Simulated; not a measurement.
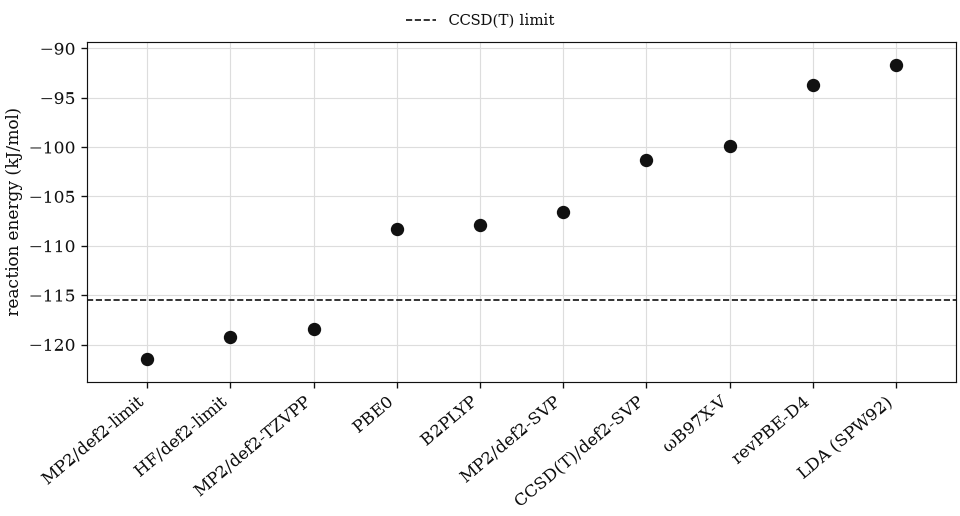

Electronic reaction energy of C₂H₃FI₂ (FC(I)CI) + H₂ ([H][H]) → C₂H₄I₂ (ICCI) + HF (F) (SMILES in brackets) at several levels (functionals in def2-TZVPP unless a basis is named), isolated molecules at PBE0-D4 triple-zeta geometries, minima by their frequencies, no zero-point or thermal terms. The line is frozen-core CCSD(T) at the basis limit (MP2 extrapolated from triple and quadruple zeta, plus CCSD(T) less MP2 in a smaller set). B2PLYP holds a correlation term that converges slowly with the basis, so part of the distance to the limit is basis error. No dispersion term is added to PBE0 and B2PLYP. The distance of MP2/def2-TZVPP, MP2/def2-SVP and CCSD(T)/def2-SVP to the limit includes basis error. Core potentials past Kr.

### What do zero-point energy and temperature add?

Zero-point change 19.0 kJ/mol; at 298.15 K and 1 bar the CCSD(T) limit plus thermal terms gives an enthalpy of reaction of −98.3 and a free energy of −104.2 kJ/mol (harmonic PBE0-D4 modes, ideal gas).

### What range do the values span, the line included?

From −121.4 kJ/mol (MP2/def2-limit) to −91.7 kJ/mol (LDA (SPW92)).

Known limits of this run: outer-core shells are correlated without core-valence functions, which makes the correlated values less sure; spin-orbit coupling is left out, and with I it can shift these values; one conformer of each flexible molecule.
